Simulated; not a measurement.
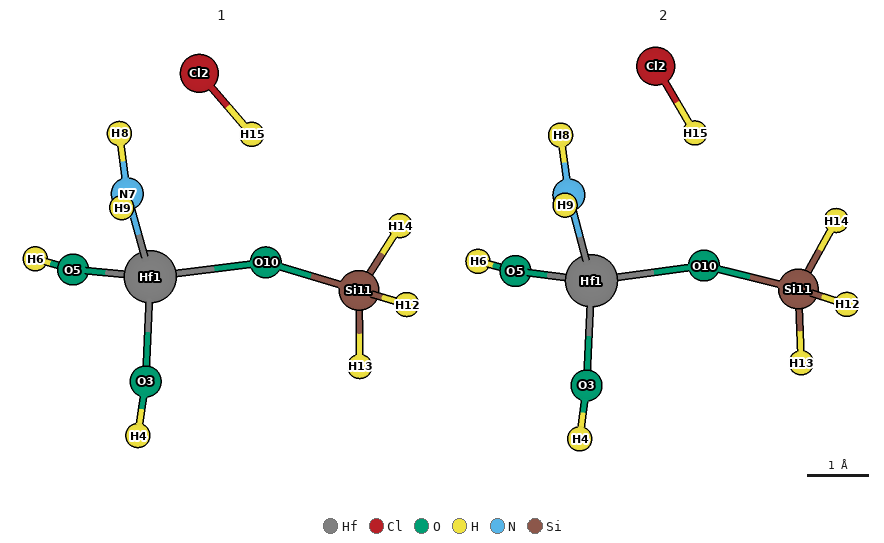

Two geometries of HfSiNH8O3Cl, drawn at one scale. One is the start of a relaxation, the other its converged end. A ball-and-stick model, seen at a tilt.

These are results of RHF/def2-SVP, not measurements. Settings: no spin polarisation; force threshold 0.03 eV/Å; at most 50 steps.

> Which one is relaxed?

Structure 2 is the relaxed one. The run was meant to prepare an end point of a later path (reaction) calculation, from a guessed geometry; whether the relaxed structure still is that end point isn't judged here. The largest move after the best rigid fit is that of Cl2, 0.27 Å. By element the largest moves are Cl 0.27 Å, H 0.13 Å, O 0.08 Å, Hf 0.07 Å, Si 0.05 Å, N 0.03 Å. Some distances before and after: Hf1–H15 3.177 → 3.264 Å, Cl2–H15 1.322 → 1.277 Å, Hf1–O10 2.046 → 2.002 Å. Bond angles that change, for instance: Hf1–O3–H4 168.8° → 171.4°, Hf1–O5–H6 172.5° → 174.8°, Hf1–O10–Si11 155.7° → 157.9°. After 8 accepted moves (10 points after the start) the energy has fallen by 1.30 kcal/mol. The largest force component goes from 1.3 to 0.013 eV/Å. The line search rejected the trial steps at points 2, 8 of the run, counted from 0.

Limits of the set-up: the start holds two separate molecules, 2.2 Å apart at their closest, whose relative position is a soft coordinate and is computed without a dispersion correction; Hartree-Fock leaves out electron correlation.

Time and hardware: the run behind this (15 atoms in its input) took 28 s of wall time on 4 threads of Arm Neoverse V2, with a peak memory of 0.51 GiB. Launch command: `dft run input.yaml --threads 4 --pin off --max-ram 5120MiB --backend cpu --events-out ev --progress --plain --runs-dir out`. The host was shared with other jobs. The program was a development build.
